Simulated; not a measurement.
# Into the barrier: Pt/BeO/Pt

The density of states of Pt/BeO/Pt, layer by layer along the current (PBE). Dotted lines bound the barrier, the dashed one is the Fermi level; the scale's end colour stands for higher values too. The parts are Pt fcc (111), BeO wurtzite (0001) and Pt fcc (111). To fit on one net, parts of the stack are strained in the plane by up to 3.5 %. Spin–orbit coupling is left out. The stack stands between vacuum, so its outermost layers are free surfaces.

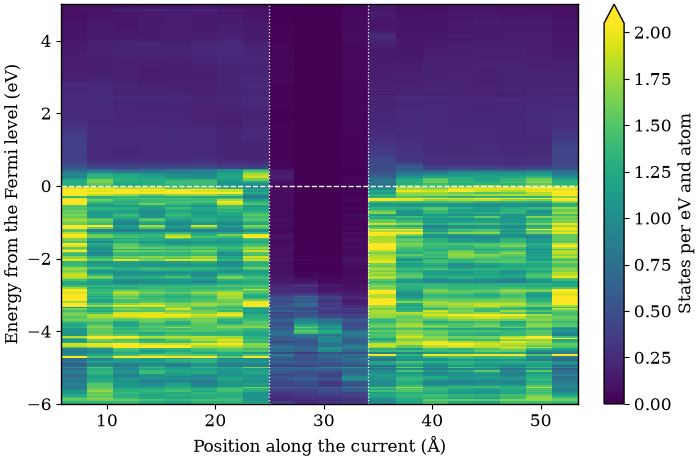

Within 0.15 eV of the Fermi level the layers inside both electrodes have about 1.6 states per eV and atom; the barrier's first layer has 0.071 (Be/O), its last one 0.016 (Be/O), and those between them 0.00087 to 0.0044.

Unless a measurement is named, the values are calculated.

Measured cost: 2.3 min on 4 threads of Arm Neoverse V1, shared host (SCF, transmission and DOS, PBE, BePt4O, 24 atoms, k-mesh 12×12×1, cutoff 420 eV).
